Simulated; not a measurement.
# (11,0) C nanotube: bands under strain, part 2 of 3

Aim: is the (11,0) C nanotube a metal or a semiconductor?

DFT PBE, plane waves, PAW; relaxation of a wire's period (the session's first sound run).

So far. Step 2 (Relaxing the period): The cell's length comes to 4.270 Å with spin left out.

## 3. The wire at its relaxed period

This step: DFT PBE, plane waves, PAW; bands of a perfect wire.

At the relaxed period the bands are computed along the axis; those that cross an energy going forward count the channels that a perfect wire would open there.

The input, input.yaml:

```yaml
crystal:
  lattice:
    - [15.412, 0.0, 0.0]
    - [0.0, 15.324, 0.0]
    - [0.0, 0.0, 4.2699192634]
  atoms:
    - { symbol: C, position: [0.229234813, 0.579957976, 0.000342592] }
    - { symbol: C, position: [0.229234813, 0.420042024, 0.000342592] }
    - { symbol: C, position: [0.315206205, 0.714483226, 0.000341718] }
    - { symbol: C, position: [0.315206205, 0.285516774, 0.000341718] }
    - { symbol: C, position: [0.459840001, 0.780918486, 0.00034285] }
    - { symbol: C, position: [0.459840001, 0.219081514, 0.00034285] }
    - { symbol: C, position: [0.617225242, 0.758156589, 0.000342175] }
    - { symbol: C, position: [0.617225242, 0.241843411, 0.000342175] }
    - { symbol: C, position: [0.73739526, 0.653436493, 0.000343155] }
    - { symbol: C, position: [0.73739526, 0.346563507, 0.000343155] }
    - { symbol: C, position: [0.782196693, 0.5, 0.000341765] }
    - { symbol: C, position: [0.229234813, 0.579957976, 0.332990741] }
    - { symbol: C, position: [0.229234813, 0.420042024, 0.332990741] }
    - { symbol: C, position: [0.315206205, 0.714483226, 0.332991615] }
    - { symbol: C, position: [0.315206205, 0.285516774, 0.332991615] }
    - { symbol: C, position: [0.459840001, 0.780918486, 0.332990483] }
    - { symbol: C, position: [0.459840001, 0.219081514, 0.332990483] }
    - { symbol: C, position: [0.617225242, 0.758156589, 0.332991158] }
    - { symbol: C, position: [0.617225242, 0.241843411, 0.332991158] }
    - { symbol: C, position: [0.73739526, 0.653436493, 0.332990178] }
    - { symbol: C, position: [0.73739526, 0.346563507, 0.332990178] }
    - { symbol: C, position: [0.782196693, 0.5, 0.332991568] }
    - { symbol: C, position: [0.217803307, 0.5, 0.500341765] }
    - { symbol: C, position: [0.26260474, 0.653436493, 0.500343155] }
    - { symbol: C, position: [0.26260474, 0.346563507, 0.500343155] }
    - { symbol: C, position: [0.382774758, 0.758156589, 0.500342175] }
    - { symbol: C, position: [0.382774758, 0.241843411, 0.500342175] }
    - { symbol: C, position: [0.540159999, 0.780918486, 0.50034285] }
    - { symbol: C, position: [0.540159999, 0.219081514, 0.50034285] }
    - { symbol: C, position: [0.684793795, 0.714483226, 0.500341718] }
    - { symbol: C, position: [0.684793795, 0.285516774, 0.500341718] }
    - { symbol: C, position: [0.770765187, 0.579957976, 0.500342592] }
    - { symbol: C, position: [0.770765187, 0.420042024, 0.500342592] }
    - { symbol: C, position: [0.217803307, 0.5, 0.832991568] }
    - { symbol: C, position: [0.26260474, 0.653436493, 0.832990178] }
    - { symbol: C, position: [0.26260474, 0.346563507, 0.832990178] }
    - { symbol: C, position: [0.382774758, 0.758156589, 0.832991158] }
    - { symbol: C, position: [0.382774758, 0.241843411, 0.832991158] }
    - { symbol: C, position: [0.540159999, 0.780918486, 0.832990483] }
    - { symbol: C, position: [0.540159999, 0.219081514, 0.832990483] }
    - { symbol: C, position: [0.684793795, 0.714483226, 0.832991615] }
    - { symbol: C, position: [0.684793795, 0.285516774, 0.832991615] }
    - { symbol: C, position: [0.770765187, 0.579957976, 0.832990741] }
    - { symbol: C, position: [0.770765187, 0.420042024, 0.832990741] }
kpoints:
  mp_grid: { grid: [1, 1, 19] }
  band_path: { path: ["Γ", Z], npoints: 90 }
scf:
  occupations: { method: fermi_dirac, width: 0.05 }
hamiltonian:
  xc: pbe
output:
  dos: { e_range: [-5, 4] }
  write_potential: true
  write_density: true
  volumetric_format: npy
```

On the command line:

```
$ dft run input.yaml --threads 4 --pin off --max-ram 16384MiB --backend cpu --events-out ev --progress --plain --runs-dir out
```

Numbers of over 12 decimals in the logs are rounded to 6 here.

Log:

```text
[...]
Crystal: 44 atoms, lattice volume = 1008.442 Å³
Basis set: ecut = 420 eV, 19627 PW (Γ)
Bands: 132, of which v1, the nominal top of the filled ones, is band 88 counted from 1 (87 counted from 0)
Symmetry: 8 space group operations
[...]
k-points: 10 of 19
[...]
SCF iter   1: F=—  HF=-11036.847848 eV  |F-HF|=—  |Δ(HF+E_count)|=         —  Δρ=2.52e-3  dr2=9.92e-2  ethr=1.77e-3  ⟨swp⟩=12.7  Hψ=8795  notcnv=0  defer=206
[...]
SCF iter   8: F=-11036.860246 eV  HF=-11036.860246 eV  |F-HF|=3.34e-8  |Δ(HF+E_count)|=   2.17e-7  Δρ=1.35e-6  dr2=1.22e-8  ethr=5.68e-11  ⟨swp⟩=6.9  Hψ=4401  notcnv=0
SCF 1 converged in 8 iterations: F = -11036.860246 eV  dr2 = 1.22e-8
[...]
NSCF: frozen V_eff on 91 k-points
WARN: The output density's exchange-correlation potential varies sharply where the density is thin. Do not read a vacuum level from v_tot or v_xc, or from such a field of the output density. On a cell that repeats whose density bears no net charge and no dipole along the vacuum's axis use v_es (v_loc + v_h of the components); under efield.dipole_correction with no amplitude use v_es + v_field, which holds any externa [...]
SCF converged after 8 iterations
Free energy (F): -11036.860246 eV
[...]
Internal energy: -11036.860215 eV  (E = F + TS)
E sigma→0 (E₀):  -11036.860230 eV
Entropy (-TS):   -0.000031 eV (-0.001 meV/atom)
Fermi energy:    0.155687 eV
[...]
--- Band table (eV; the first three rows and the last of 10) ---
  k-point 0: bands = [... 84 lower, -0.6331, -0.6330, -0.2971, -0.2968, 0.6178, 0.6186, 0.6988, 0.7013, ... 40 higher]
  k-point 1: bands = [... 84 lower, -0.8069, -0.8067, -0.4191, -0.4187, 0.7282, 0.7290, 0.8734, 0.8760, ... 40 higher]
  k-point 2: bands = [... 84 lower, -1.1835, -1.1833, -0.6912, -0.6906, 0.9675, 0.9683, 1.2532, 1.2561, ... 40 higher]
  k-point 9: bands = [... 84 lower, -2.3497, -2.3492, -2.2015, -2.2008, 2.0154, 2.0220, 2.1788, 2.1853, ... 40 higher]
```

Run time: 3.5 min. Hardware: 4 threads of Arm Neoverse V2, shared host; peak memory 6.5 GiB; 14 min of CPU time.

Numbers from this step:

| Property | Result |
| --- | --- |
| band gap | 0.9146 eV |

The electronic bands at the labelled points (eV, zero at the Fermi level; v1 is the highest filled band, c1 the lowest empty one):

```csv
point,v4,v3,v2,v1,c1,c2,c3,c4
Γ,-0.79,-0.79,-0.45,-0.45,0.46,0.46,0.54,0.55
Z,-2.43,-2.43,-2.43,-2.43,1.94,1.94,1.94,1.94
```

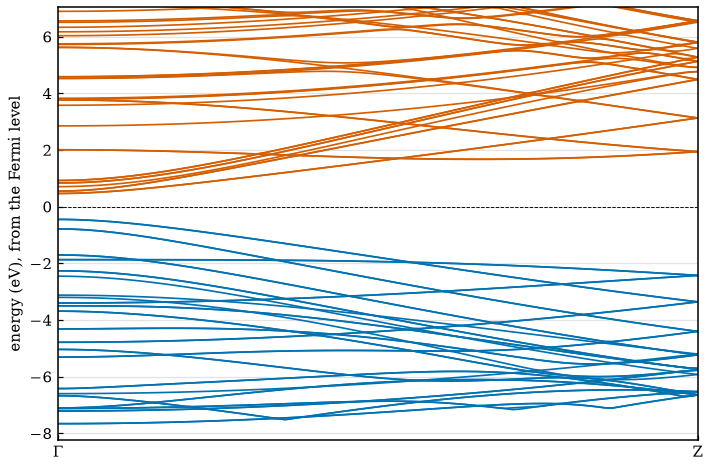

Electronic bands along the path; lines of filled and empty bands in two colours.

The gap is 0.915 eV, with spin left out.

The path shows a direct gap of 0.91 eV (valence top at Γ, conduction bottom at Γ).

## 4. At a strained period, period over the relaxed period 0.96, k-mesh 1×1×15

This step: DFT PBE, plane waves, PAW; relaxation at a fixed period.

The period is set to 0.96 times the relaxed one and the atoms relax within it: strain changes bond lengths and angles, which shifts the bands against each other. Against the first PBE run of this kind, the mesh along the wire has 15 points against 19.

The cell differs from the one that the last finished run ended in (c 4.270 → 4.099 Å).

Changes to input.yaml since step 3:

```diff
@@ -4,3 +4,3 @@
     - [0.0, 15.324, 0.0]
-    - [0.0, 0.0, 4.2699192634]
+    - [0.0, 0.0, 4.0991224929]
   atoms:
@@ -51,3 +51,3 @@
 kpoints:
-  mp_grid: { grid: [1, 1, 19] }
+  mp_grid: { grid: [1, 1, 15] }
   band_path: { path: ["Γ", Z], npoints: 90 }
@@ -57,6 +57,6 @@
   xc: pbe
+relax:
+  max_steps: 40
+  f_tol: 0.02
 output:
-  dos: { e_range: [-5, 4] }
-  write_potential: true
-  write_density: true
-  volumetric_format: npy
+  stress: true
```

Log:

```text
Warning: output.stress: scf.convergence.dr2_threshold = 1e-7 eV (the SCF's general default) is looser than the 4.4e-9 eV advised for a printed stress (1e-10 eV for each atom of the cell: 44). What an SCF threshold leaves in a stress goes as its square root, and in the free energy as the threshold itself, and one threshold admits the most on a small cell: [figures from the program's tests cut] Every solve of this run  [...]
[...]
Crystal: 44 atoms, lattice volume = 968.104 Å³
Basis set: ecut = 420 eV, 18905 PW (Γ), exchange–correlation on 216×216×60 points (8 copies of the dense FFT grid, shifted against one another)
Bands: 132, of which v1, the nominal top of the filled ones, is band 88 counted from 1 (87 counted from 0)
Symmetry: 8 space group operations
[...]
k-points: 8 of 15
[...]
SCF iter   1: F=—  HF=-11034.571614 eV  |F-HF|=—  |Δ(HF+E_count)|=         —  Δρ=3.28e-3  dr2=1.65e-1  ethr=1.77e-3  ⟨swp⟩=12.1  Hψ=6973  notcnv=0  defer=181
[...]
SCF iter   6: F=-11034.574301 eV  HF=-11034.574304 eV  |F-HF|=2.57e-6  |Δ(HF+E_count)|=   5.74e-6  Δρ=7.13e-6  dr2=3.05e-6  ethr=5.68e-9  ⟨swp⟩=3.0  Hψ=3447  notcnv=0
SCF 1 converged in 6 iterations: F = -11034.574301 eV  dr2 = 3.05e-6
[...]
relax step   1: F+E_penalty+E_count = -11034.57430117 eV  Δ(F+E_penalty+E_count) = +0.000e0 eV  max|allowed force component| = 8.380e-1 eV/Å  Δτ_max = 0.0000 Å  (6 SCF iters, dr2 threshold 1.00e-5 eV, accepted)
[...]
SCF iter   6: F=-11034.747194 eV  HF=-11034.747208 eV  |F-HF|=1.31e-5  |Δ(HF+E_count)|=   1.35e-5  Δρ=1.77e-5  dr2=1.50e-5  ethr=2.49e-8  ⟨swp⟩=3.0  Hψ=2976  notcnv=0
SCF 2 converged in 6 iterations: F = -11034.747194 eV  dr2 = 1.50e-5
[...]
relax step   2: F+E_penalty+E_count = -11034.74719442 eV  Δ(F+E_penalty+E_count) = -1.729e-1 eV  max|allowed force component| = 3.943e-1 eV/Å  Δτ_max = 0.0270 Å  (6 SCF iters, dr2 threshold 4.39e-5 eV, accepted)
SCF iter   1: F=—  HF=-11034.792286 eV  |F-HF|=—  |Δ(HF+E_count)|=         —  Δρ=2.31e-3  dr2=4.17e-2  ethr=2.58e-4  ⟨swp⟩=3.1  Hψ=2173  notcnv=0  defer=276
[...]
SCF iter   5: F=-11034.780080 eV  HF=-11034.780080 eV  |F-HF|=5.22e-8  |Δ(HF+E_count)|=   9.23e-5  Δρ=2.41e-5  dr2=5.44e-6  ethr=5.52e-9  ⟨swp⟩=4.0  Hψ=3736  notcnv=0
SCF 3 converged in 5 iterations: F = -11034.780080 eV  dr2 = 5.44e-6
[...]
relax step   3: F+E_penalty+E_count = -11034.78008001 eV  Δ(F+E_penalty+E_count) = -3.289e-2 eV  max|allowed force component| = 2.535e-2 eV/Å  Δτ_max = 0.0100 Å  (5 SCF iters, dr2 threshold 9.72e-6 eV, accepted)
SCF iter   1: F=—  HF=-11034.780382 eV  |F-HF|=—  |Δ(HF+E_count)|=         —  Δρ=5.45e-4  dr2=2.47e-3  ethr=1.17e-5  ⟨swp⟩=3.0  Hψ=2114  notcnv=0  defer=276
[...]
SCF iter   6: F=-11034.780261 eV  HF=-11034.780261 eV  |F-HF|=4.35e-9  |Δ(HF+E_count)|=   7.30e-8  Δρ=7.69e-7  dr2=8.17e-9  ethr=5.68e-11  ⟨swp⟩=4.5  Hψ=3215  notcnv=0
SCF 4 converged in 6 iterations: F = -11034.780261 eV  dr2 = 8.17e-9
[...]
relax step   4: F+E_penalty+E_count = -11034.78026066 eV  Δ(F+E_penalty+E_count) = -1.806e-4 eV  max|allowed force component| = 6.645e-3 eV/Å  Δτ_max = 0.0024 Å  (6 SCF iters, accepted)
[...]
the band table was solved once a step of the walk had ended and its energy, with any forces and stress, was formed, with the checks that follow a solve (7304 applications of the Hamiltonian). They found nothing against the state; the energy, forces and stress were not computed again (output.eigenvalues in the input reference)
[...]
SCF converged after 6 iterations
Free energy (F): -11034.780261 eV
[...]
Internal energy: -11034.780230 eV  (E = F + TS)
E sigma→0 (E₀):  -11034.780245 eV
Entropy (-TS):   -0.000031 eV (-0.001 meV/atom)
Fermi energy:    0.342074 eV
[...]
--- Forces (eV/Å), atoms counted from 1 ---
  atom   1  C      0.00230692    -0.00093809    -0.00657270
  atom   2  C      0.00230692     0.00093809    -0.00657270
  atom   3  C      0.00107141    -0.00195155    -0.00571984
  atom   4  C      0.00107141     0.00195155    -0.00571984
  atom   5  C      0.00011170    -0.00192646    -0.00484387
  atom   6  C      0.00011170     0.00192646    -0.00484387
  atom   7  C     -0.00051228    -0.00200367    -0.00498992
  atom   8  C     -0.00051228     0.00200367    -0.00498992
  atom   9  C     -0.00173124    -0.00165319    -0.00603092
  atom  10  C     -0.00173124     0.00165319    -0.00603092
  atom  11  C     -0.00252340     0.00000000    -0.00664531
  atom  12  C      0.00230692    -0.00093809     0.00657270
  atom  13  C      0.00230692     0.00093809     0.00657270
  atom  14  C      0.00107141    -0.00195155     0.00571984
  atom  15  C      0.00107141     0.00195155     0.00571984
  atom  16  C      0.00011170    -0.00192646     0.00484387
  atom  17  C      0.00011170     0.00192646     0.00484387
  atom  18  C     -0.00051228    -0.00200367     0.00498992
  atom  19  C     -0.00051228     0.00200367     0.00498992
  atom  20  C     -0.00173124    -0.00165319     0.00603092
  atom  21  C     -0.00173124     0.00165319     0.00603092
  atom  22  C     -0.00252340     0.00000000     0.00664531
  atom  23  C      0.00252340    -0.00000000    -0.00664531
  atom  24  C      0.00173124    -0.00165319    -0.00603092
  atom  25  C      0.00173124     0.00165319    -0.00603092
  atom  26  C      0.00051228    -0.00200367    -0.00498992
  atom  27  C      0.00051228     0.00200367    -0.00498992
  atom  28  C     -0.00011170    -0.00192646    -0.00484387
  atom  29  C     -0.00011170     0.00192646    -0.00484387
  atom  30  C     -0.00107141    -0.00195155    -0.00571984
  atom  31  C     -0.00107141     0.00195155    -0.00571984
  atom  32  C     -0.00230692    -0.00093809    -0.00657270
  atom  33  C     -0.00230692     0.00093809    -0.00657270
  atom  34  C      0.00252340    -0.00000000     0.00664531
  atom  35  C      0.00173124    -0.00165319     0.00603092
  atom  36  C      0.00173124     0.00165319     0.00603092
  atom  37  C      0.00051228    -0.00200367     0.00498992
  atom  38  C      0.00051228     0.00200367     0.00498992
  atom  39  C     -0.00011170    -0.00192646     0.00484387
  atom  40  C     -0.00011170     0.00192646     0.00484387
  atom  41  C     -0.00107141    -0.00195155     0.00571984
  atom  42  C     -0.00107141     0.00195155     0.00571984
  atom  43  C     -0.00230692    -0.00093809     0.00657270
  atom  44  C     -0.00230692     0.00093809     0.00657270
  max |Σ_I F_I| component: 1.04e-17 eV/Å
--- Stress (GPa, compression-positive) ---
       -0.037294       0.000000       0.000000
        0.000000      -0.038857       0.000000
        0.000000       0.000000      16.978630
  P = ⅓ Tr σ = 5.6342 GPa (56.342 kbar)
--- Band table (eV; the first three rows and the last of 8) ---
  k-point 0: bands = [... 84 lower, -0.3069, -0.3065, -0.1131, -0.1129, 0.7946, 0.7978, 1.1043, 1.1278, ... 40 higher]
  k-point 1: bands = [... 84 lower, -0.4687, -0.4682, -0.4366, -0.4361, 1.1425, 1.1456, 1.2285, 1.2295, ... 40 higher]
  k-point 2: bands = [... 84 lower, -1.0710, -1.0706, -0.7547, -0.7541, 1.4674, 1.4683, 1.7243, 1.7281, ... 40 higher]
  k-point 7: bands = [... 84 lower, -2.3658, -2.3654, -2.1683, -2.1676, 2.2203, 2.2278, 2.4351, 2.4421, ... 40 higher]
--- Relaxed structure (4 steps of the walk, 4 accepted, 0 SCFs on fresh bases) ---
  F+E_penalty+E_count = -11034.78026066 eV   max|allowed force component| = 6.645e-3 eV/Å
  atoms:
    - { symbol: C, position: [0.226893, 0.580641, -0.00143844] }
    - { symbol: C, position: [0.226893, 0.419359, -0.00143844] }
    - { symbol: C, position: [0.313623, 0.716298, -0.00144042] }
    - { symbol: C, position: [0.313623, 0.283702, -0.00144042] }
    - { symbol: C, position: [0.459498, 0.783280, -0.00144111] }
    - { symbol: C, position: [0.459498, 0.216720, -0.00144111] }
    - { symbol: C, position: [0.618225, 0.760332, -0.00144155] }
    - { symbol: C, position: [0.618225, 0.239668, -0.00144155] }
    - { symbol: C, position: [0.739440, 0.654742, -0.00143865] }
    - { symbol: C, position: [0.739440, 0.345258, -0.00143865] }
    - { symbol: C, position: [0.784641, 0.5, -0.00143874] }
    - { symbol: C, position: [0.226893, 0.580641, 0.334772] }
    - { symbol: C, position: [0.226893, 0.419359, 0.334772] }
    - { symbol: C, position: [0.313623, 0.716298, 0.334774] }
    - { symbol: C, position: [0.313623, 0.283702, 0.334774] }
    - { symbol: C, position: [0.459498, 0.783280, 0.334774] }
    - { symbol: C, position: [0.459498, 0.216720, 0.334774] }
    - { symbol: C, position: [0.618225, 0.760332, 0.334775] }
    - { symbol: C, position: [0.618225, 0.239668, 0.334775] }
    - { symbol: C, position: [0.739440, 0.654742, 0.334772] }
    - { symbol: C, position: [0.739440, 0.345258, 0.334772] }
    - { symbol: C, position: [0.784641, 0.5, 0.334772] }
    - { symbol: C, position: [0.215359, 0.5, 0.498561] }
    - { symbol: C, position: [0.260560, 0.654742, 0.498561] }
    - { symbol: C, position: [0.260560, 0.345258, 0.498561] }
    - { symbol: C, position: [0.381775, 0.760332, 0.498558] }
    - { symbol: C, position: [0.381775, 0.239668, 0.498558] }
    - { symbol: C, position: [0.540502, 0.783280, 0.498559] }
    - { symbol: C, position: [0.540502, 0.216720, 0.498559] }
    - { symbol: C, position: [0.686377, 0.716298, 0.498560] }
    - { symbol: C, position: [0.686377, 0.283702, 0.498560] }
    - { symbol: C, position: [0.773107, 0.580641, 0.498562] }
    - { symbol: C, position: [0.773107, 0.419359, 0.498562] }
    - { symbol: C, position: [0.215359, 0.5, 0.834772] }
    - { symbol: C, position: [0.260560, 0.654742, 0.834772] }
    - { symbol: C, position: [0.260560, 0.345258, 0.834772] }
    - { symbol: C, position: [0.381775, 0.760332, 0.834775] }
    - { symbol: C, position: [0.381775, 0.239668, 0.834775] }
    - { symbol: C, position: [0.540502, 0.783280, 0.834774] }
    - { symbol: C, position: [0.540502, 0.216720, 0.834774] }
    - { symbol: C, position: [0.686377, 0.716298, 0.834774] }
    - { symbol: C, position: [0.686377, 0.283702, 0.834774] }
    - { symbol: C, position: [0.773107, 0.580641, 0.834772] }
    - { symbol: C, position: [0.773107, 0.419359, 0.834772] }
```

The job ended after 3.9 min (4 threads; peak memory 6.3 GiB; 15 min of CPU time).

Step by step:

```csv
step,energy less that of the first step (eV),largest force component (eV/Å)
1,0.0000,0.8380
2,-0.1729,0.3943
3,-0.2058,0.0254
4,-0.2060,0.0066
```

Forces are held to the 8 operations that the run works with; a distortion that breaks them can't arise in this run.

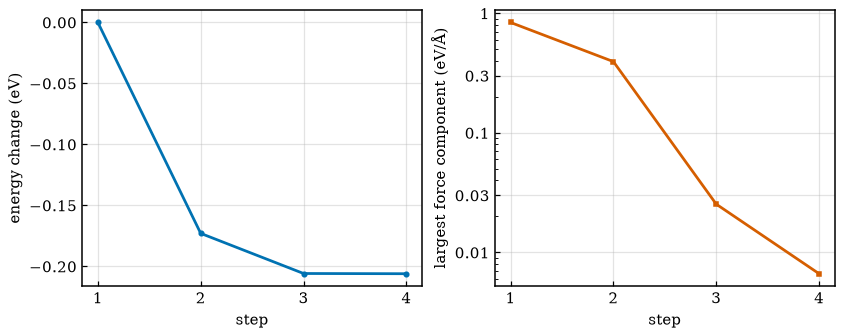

Energy and largest force along the relaxation.

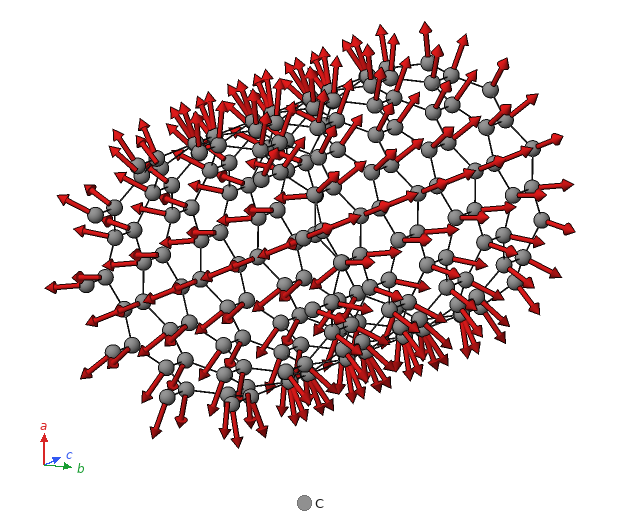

Displacements in the relaxation, exaggerated; the longest in the cell stands for 0.04 Å. 1×1×4 cells are drawn. Some periodic images of atoms are drawn too.

The atoms that moved most (Å):

```csv
atom,dx,dy,dz,length
C22,0.038,0.000,0.007,0.038
C11,0.038,0.000,-0.007,0.038
C34,-0.038,0.000,0.007,0.038
C23,-0.038,0.000,-0.007,0.038
C43,0.036,0.010,0.007,0.038
C32,0.036,0.010,-0.007,0.038
C1,-0.036,0.010,-0.007,0.038
C12,-0.036,0.010,0.007,0.038
```

Numbers from this step:

```
band gap : 0.9075 eV
```

The electronic bands at the labelled points (eV, zero at the Fermi level; v1 is the highest filled band, c1 the lowest empty one):

```csv
point,v4,v3,v2,v1,c1,c2,c3,c4
Γ,-0.65,-0.65,-0.46,-0.46,0.45,0.46,0.76,0.79
Z,-2.61,-2.61,-2.61,-2.61,1.97,1.97,1.98,1.98
```

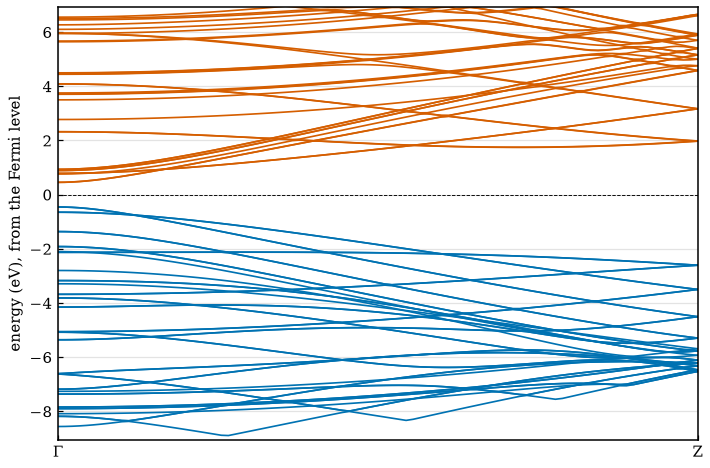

Electronic bands along the path; lines of filled and empty bands in two colours.

The gap is 0.908 eV, against 0.915 eV under PBE at the relaxed period.

(Part 2 of 3 ends here.)

[Logs are printed without paths, hosts, clocks, repeated set-up lines and the standing remarks that a program may print on its own settings, such as how far it seeks lower states.]

[Hosts, paths, dates, database ids (printed as entryN), source tags and the programs' standing remarks are cut or masked in the printed files.]
